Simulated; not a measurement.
Molecular dynamics, with input and output: BN2H8F (part 3 of 3)

The same run, continued: BN2H8F; RKS PBE-D4/6-31G*. It belongs to a series of runs on one base structure; here: dynamics from the highest image of the converged band.

Geometry of the input (Å):
```
B  -1.5379  -0.7182  -0.1856
F  0.3063  -0.3437  -1.8655
H  -2.1849  0.0760  -0.8182
H  -1.4453  -1.8792  -0.4840
H  0.9153  0.5150  0.5619
N  -1.0195  -0.3049  1.0683
H  0.8666  0.1117  -1.2166
N  1.7831  0.9142  0.1935
H  -0.6322  -0.9620  1.7449
H  -1.2399  0.5981  1.4875
H  2.4993  0.2540  -0.0942
H  1.6891  1.7389  -0.3919
```

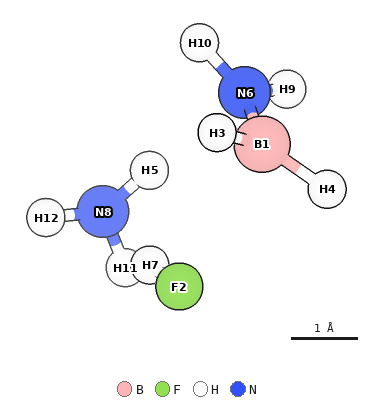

Fig. 1: The geometry at step 0 of the log (ball-and-stick view, seen at a tilt; atoms are numbered from 1 in the order of the input).

### Log, continued
```
md step   194: t =    97.00 fs  T =   136.6 K  F+E_penalty+E_count = -6495.77509982 eV  E_kin = 0.176575 eV  conserved = -6495.59852469 eV  (27 SCF iters, 3 dispersion substeps)
md step   195: t =    97.50 fs  T =   136.2 K  F+E_penalty+E_count = -6495.77462226 eV  E_kin = 0.176098 eV  conserved = -6495.59852469 eV  (31 SCF iters, 3 dispersion substeps)
md step   196: t =    98.00 fs  T =   133.8 K  F+E_penalty+E_count = -6495.77138368 eV  E_kin = 0.173012 eV  conserved = -6495.59837161 eV  (31 SCF iters, 3 dispersion substeps)
md step   197: t =    98.50 fs  T =   131.3 K  F+E_penalty+E_count = -6495.76787080 eV  E_kin = 0.169749 eV  conserved = -6495.59812216 eV  (31 SCF iters, 3 dispersion substeps)
md step   198: t =    99.00 fs  T =   131.6 K  F+E_penalty+E_count = -6495.76801906 eV  E_kin = 0.170114 eV  conserved = -6495.59790462 eV  (31 SCF iters, 3 dispersion substeps)
md step   199: t =    99.50 fs  T =   137.2 K  F+E_penalty+E_count = -6495.77521467 eV  E_kin = 0.177350 eV  conserved = -6495.59786442 eV  (31 SCF iters, 3 dispersion substeps)
these checks for a lower state are left out or cut short: starts, cluster_reference, orbital_swaps, neighbouring_geometries, increment
1001 factors; their error is unknown
mean field -6495.66103342 eV, -238.7111400609 hartree, gradient 9.6e-6 eV, S^2 0.000000; 0 other end points of the search recorded, 0 dependent functions left out
the calculation of the forces begins
reference -6495.66106071 eV, -238.7111410640 hartree; 18, 18 occupied and 58, 58 virtual orbitals, 1001 factors
1001 factors; their error is unknown
mean field evaluation 1632: about -6495.6941 eV, gradient 2.4e0 eV
mean field -6495.66103342 eV, -238.7111400609 hartree, gradient 1.6e-5 eV, S^2 0.000000; 1 other end points of the search recorded, 0 dependent functions left out
the calculation of the forces begins
reference -6495.66106071 eV, -238.7111410640 hartree; 18, 18 occupied and 58, 58 virtual orbitals, 1001 factors
md step   200: t =   100.00 fs  T =   148.6 K  F+E_penalty+E_count = -6495.79010740 eV  E_kin = 0.192041 eV  conserved = -6495.59806658 eV  (27 SCF iters, 3 dispersion substeps)
```

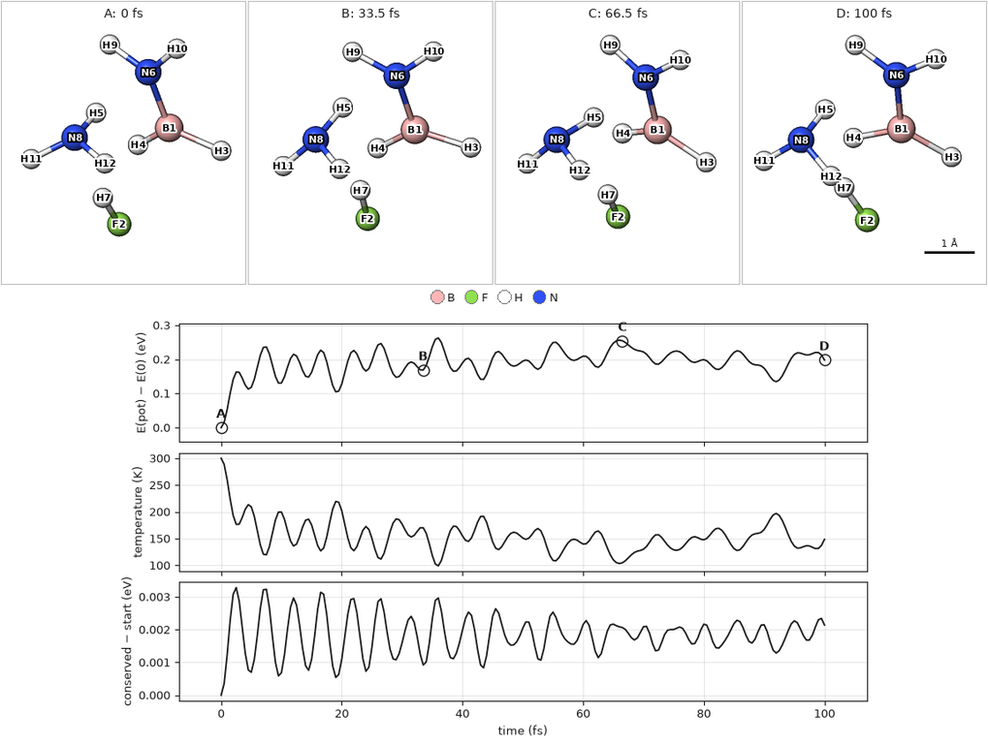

Fig. 2: Frames of the molecular dynamics (ball-and-stick, seen at a tilt) above the curves, on which the letters mark them. The trajectory kept here has 201 frames over 100 fs. The temperature starts at 300 K, ranges from 99 to 300 K and averages 144 K over the second half. The potential energy ends 0.198 eV above its first value. The conserved quantity stays within 0.0033 eV. After an unweighted best fit of the last frame on the first, the root-mean-square displacement is 0.34 Å.

```
Total energy: -6495.79013470 eV, -238.7158844454 hartree
Atom 0 at    -1.513694    -0.954737    -0.197867 Å, force    -0.066761    -1.216245    -0.027239 eV/Å
Atom 1 at     0.159304    -0.230376    -1.803748 Å, force     0.148788     0.081019     0.246839 eV/Å
Atom 2 at    -2.419234    -0.684793    -0.976930 Å, force     0.432396     0.369681     0.409562 eV/Å
Atom 3 at    -1.043368    -2.092696    -0.251636 Å, force    -0.076279     0.491592    -0.047537 eV/Å
Atom 4 at     1.263094     0.714850     0.704237 Å, force    -1.256466    -0.287747     0.671041 eV/Å
Atom 5 at    -1.178511    -0.222857     0.970513 Å, force     0.681616    -1.036636    -0.078081 eV/Å
Atom 6 at     0.688716    -0.029674    -1.023126 Å, force    -0.091780     0.005959    -0.225754 eV/Å
Atom 7 at     2.105967     0.930367     0.224863 Å, force     0.753999     0.960067    -0.560203 eV/Å
Atom 8 at    -0.609579    -0.665196     1.732450 Å, force    -0.777587     0.762125    -0.772124 eV/Å
Atom 9 at    -1.658483     0.632474     1.182498 Å, force    -0.121143     0.604040     0.539876 eV/Å
Atom 10 at     2.562626     0.100591    -0.096254 Å, force     0.502257    -0.952441    -0.154757 eV/Å
Atom 11 at     1.918463     1.512368    -0.591196 Å, force    -0.129040     0.218586    -0.001622 eV/Å
Dipole moment:     0.193599     0.213539     0.424891 e Å
```

### Trajectory as extended XYZ (Å, eV, eV/Å), 8 of the 201 frames kept, from step=0 to step=200
```
12
Properties=species:S:1:pos:R:3:forces:R:3 step=0 time_fs=0.0 energy=-6495.98799 temperature=300.0
B    -1.5379   -0.7182   -0.1856   -0.0314   0.0171  -0.0077
F     0.3063   -0.3437   -1.8655   -0.0141  -0.0095  -0.0008
H    -2.1849    0.0760   -0.8182    0.0107   0.0001   0.0059
H    -1.4453   -1.8792   -0.4840    0.0134  -0.0117   0.0001
H     0.9153    0.5150    0.5619   -0.0080   0.0034   0.0091
N    -1.0195   -0.3049    1.0683    0.0133  -0.0017   0.0416
H     0.8666    0.1117   -1.2166    0.0147   0.0231   0.0047
N     1.7831    0.9142    0.1935   -0.0194  -0.0277  -0.0210
H    -0.6322   -0.9620    1.7449    0.0066  -0.0088  -0.0155
H    -1.2399    0.5981    1.4875   -0.0091   0.0072  -0.0266
H     2.4993    0.2540   -0.0942    0.0231  -0.0006   0.0117
H     1.6891    1.7389   -0.3919    0.0003   0.0090  -0.0015
12
Properties=species:S:1:pos:R:3:forces:R:3 step=29 time_fs=14.5 energy=-6495.84015 temperature=186.2
B    -1.5691   -0.7534   -0.2061    0.2943   0.6207   0.4168
F     0.2924   -0.3291   -1.8053   -0.0922   0.0117  -0.2612
H    -2.3736   -0.1117   -0.8270    0.0192   0.1681   0.0812
H    -1.2323   -1.8253   -0.5299   -0.0294  -0.8853  -0.1868
H     0.9412    0.6093    0.5770   -0.1378  -0.1123  -0.0326
N    -1.0192   -0.2847    1.0304   -0.3426  -0.3990  -0.6218
H     0.7385    0.2144   -1.1488   -0.0062  -0.0592   0.0172
N     1.8426    0.9156    0.1960    0.4814   0.5740  -0.8709
H    -0.5704   -0.9896    1.6267   -0.0955   0.5750   0.1230
H    -1.3689    0.5616    1.4793    0.1287  -0.1758   0.2887
H     2.3567    0.1633   -0.2678   -0.0181  -0.4034   0.4042
H     1.7414    1.6330   -0.5431   -0.2019   0.0855   0.6423
12
Properties=species:S:1:pos:R:3:forces:R:3 step=57 time_fs=28.5 energy=-6495.83046 temperature=179.0
B    -1.5601   -0.8136   -0.2255   -0.4468   0.9911   0.6480
F     0.2680   -0.3148   -1.7688   -0.1535  -0.0072  -0.0756
H    -2.4182   -0.1295   -0.7060   -0.0938   0.0039  -0.3545
H    -1.3714   -1.9262   -0.5086    0.3748  -0.8678  -0.3309
H     0.9841    0.7383    0.6634    0.9060   0.1577  -0.5053
N    -1.0419   -0.2737    0.9823   -0.0317   0.3029   0.3130
H     0.6765    0.2527   -1.1006    0.0313   0.0064  -0.0384
N     1.9026    0.9183    0.1802   -0.9611  -0.3853   0.5912
H    -0.4345   -0.7792    1.6117    0.1984  -0.4993   0.2268
H    -1.4837    0.5013    1.4869    0.0930   0.0164  -0.4282
H     2.2822    0.0509   -0.2310   -0.1110   0.6238   0.0016
H     1.8440    1.7309   -0.4418    0.1944  -0.3426  -0.0477
12
Properties=species:S:1:pos:R:3:forces:R:3 step=86 time_fs=43.0 energy=-6495.84642 temperature=191.2
B    -1.5889   -0.8618   -0.2160    0.5526   0.0908  -0.0495
F     0.2303   -0.2993   -1.7428    0.1154   0.1684  -0.0099
H    -2.3686   -0.2545   -0.8771   -0.3143   0.3239  -0.0174
H    -1.2956   -1.9659   -0.5204    0.0491  -0.5835   0.1116
H     1.0794    0.8503    0.6545   -0.8832  -0.0177   0.5225
N    -1.0520   -0.2780    0.9552    0.2490  -0.1240   0.7278
H     0.6467    0.2993   -1.1022   -0.0368  -0.0963  -0.1770
N     1.9543    0.9254    0.1799    0.2990   0.7117   0.1492
H    -0.4798   -0.7552    1.6788   -0.4787   0.1547  -0.6794
H    -1.3932    0.6196    1.2881   -0.0700   0.1313   0.0887
H     2.2564    0.0497   -0.2011    0.4252  -0.3700  -0.5283
H     2.0761    1.7841   -0.3565    0.0927  -0.3893  -0.1384
12
Properties=species:S:1:pos:R:3:forces:R:3 step=114 time_fs=57.0 energy=-6495.77144 temperature=133.8
B    -1.5650   -0.9118   -0.2367    0.2537   0.1929   0.9427
F     0.1957   -0.2791   -1.7298   -0.1166  -0.2295  -0.3949
H    -2.3477   -0.3177   -0.9018   -0.1543   0.0920  -0.4615
H    -1.3386   -2.1023   -0.2636   -0.0713   0.1606  -0.2688
H     1.0199    0.8967    0.5710    1.1404  -0.1140  -0.6140
N    -1.0817   -0.2645    0.9449   -0.5495   0.4400  -1.2035
H     0.6664    0.3361   -1.1696    0.1419   0.1437   0.2490
N     2.0078    0.9363    0.2027   -0.2871  -0.6415  -0.2652
H    -0.6615   -0.8559    1.6257    0.6045  -0.1936   1.0396
H    -1.2884    0.7030    1.2221   -0.0393  -0.5105   0.0826
H     2.3209    0.0715   -0.2875   -0.5512   0.3905   0.7025
H     2.2137    1.7117   -0.4300   -0.3712   0.2696   0.1915
12
Properties=species:S:1:pos:R:3:forces:R:3 step=143 time_fs=71.5 energy=-6495.79427 temperature=151.4
B    -1.5544   -0.9383   -0.2133    0.3123  -1.1585  -0.2398
F     0.1656   -0.2618   -1.7386    0.2877   0.0430  -0.1839
H    -2.1837   -0.3987   -1.0693   -0.3757   0.3495   0.1318
H    -1.3989   -2.1583   -0.3041    0.1522   0.5574   0.1211
H     1.1126    0.8655    0.5196   -1.2343  -0.1319   0.5651
N    -1.1035   -0.2629    0.9379    0.4213  -0.3717   0.9192
H     0.6987    0.3086   -1.1782   -0.1035  -0.1300  -0.0138
N     2.0600    0.9397    0.2168    0.8192   0.8723  -0.3992
H    -0.6302   -0.6993    1.7619   -0.5967   0.2656  -0.9134
H    -1.4644    0.6552    1.1517   -0.0114   0.4957   0.1440
H     2.3383    0.0766   -0.2131    0.3116  -0.8730  -0.2492
H     2.1445    1.6815   -0.4853    0.0173   0.0815   0.1180
12
Properties=species:S:1:pos:R:3:forces:R:3 step=171 time_fs=85.5 energy=-6495.76304 temperature=127.7
B    -1.5295   -0.9791   -0.2052    0.0264   0.1226  -0.1378
F     0.1552   -0.2482   -1.7701    0.0795   0.0037  -0.0581
H    -2.3161   -0.3615   -0.8837    0.0399  -0.4127  -0.2887
H    -1.1737   -2.1556   -0.3330   -0.3239   0.6646   0.1366
H     1.1580    0.7960    0.6887    1.1645   0.2579  -0.6246
N    -1.1418   -0.2416    0.9400   -0.4321   1.0188  -0.1445
H     0.6859    0.1735   -1.0876    0.0822   0.0007   0.0335
N     2.0934    0.9403    0.2093   -1.2737  -1.0498   1.0002
H    -0.7640   -0.6401    1.7659    0.7769  -0.7846   0.9500
H    -1.4975    0.7011    1.1690   -0.0608  -0.5201  -0.4314
H     2.4733    0.0078   -0.0674   -0.2405   1.1271  -0.2188
H     2.0469    1.6852   -0.4886    0.1615  -0.4282  -0.2165
12
Properties=species:S:1:pos:R:3:forces:R:3 step=200 time_fs=100.0 energy=-6495.79011 temperature=148.6
B    -1.5137   -0.9547   -0.1979   -0.0668  -1.2162  -0.0272
F     0.1593   -0.2304   -1.8037    0.1488   0.0810   0.2468
H    -2.4192   -0.6848   -0.9769    0.4324   0.3697   0.4096
H    -1.0434   -2.0927   -0.2516   -0.0763   0.4916  -0.0475
H     1.2631    0.7148    0.7042   -1.2565  -0.2877   0.6710
N    -1.1785   -0.2229    0.9705    0.6816  -1.0366  -0.0781
H     0.6887   -0.0297   -1.0231   -0.0918   0.0060  -0.2258
N     2.1060    0.9304    0.2249    0.7540   0.9601  -0.5602
H    -0.6096   -0.6652    1.7324   -0.7776   0.7621  -0.7721
H    -1.6585    0.6325    1.1825   -0.1211   0.6040   0.5399
H     2.5626    0.1006   -0.0963    0.5023  -0.9524  -0.1548
H     1.9185    1.5124   -0.5912   -0.1290   0.2186  -0.0016
```

### Summary

| quantity | value |
| --- | --- |
| outcome | finished |
| mean temperature over the second half | 144 K |
| trajectory | 200 steps, 100 fs |
| ensemble | nve |
| temperature in the input | 300.0 K |
| time step | 0.5 fs |
| potential energy (last step) | −6495.7901 eV |
| mean-field energy (last step) | −6495.6611 eV |
| largest force (length of the vector) (last step) | 1.453 eV/Å |
| wall time | 3.7 min (CPU time 7.1 min) |
| peak memory | 0.11 GiB |

### Notes

So short a trajectory is not equilibrated.

Hardware: 2 threads of Arm Neoverse V2. The host was shared with other jobs. The program was a development build.
